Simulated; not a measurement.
# States layer by layer in Ta(321)

The density of states of Ta(321), projected onto the atoms of each layer (PBE, 22 × 8 k-points in the plane). Symbols along the top name the layers, the dashed line is the Fermi level. The brightest or darkest 1 % of values share one colour.

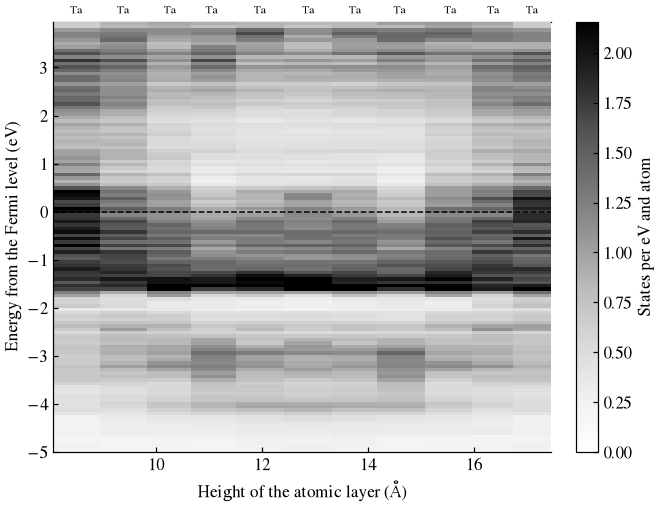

Within 1 eV of the Fermi level the lowest layer holds 1.69 states per eV and atom, the topmost 1.53 and the middle one 1.00. Near the lower face the layers keep the bulk's spacing, near the upper one they are relaxed. Spin–orbit coupling is left out.

Unless a measurement is named, the values are calculated.

Cost of the run (SCF and DOS, PBE, Ta, 11 atoms, k-mesh 22×8×1, cutoff 420 eV): 2.1 min of wall time on 4 threads of Intel Xeon Platinum 8488C (Sapphire Rapids), shared host.
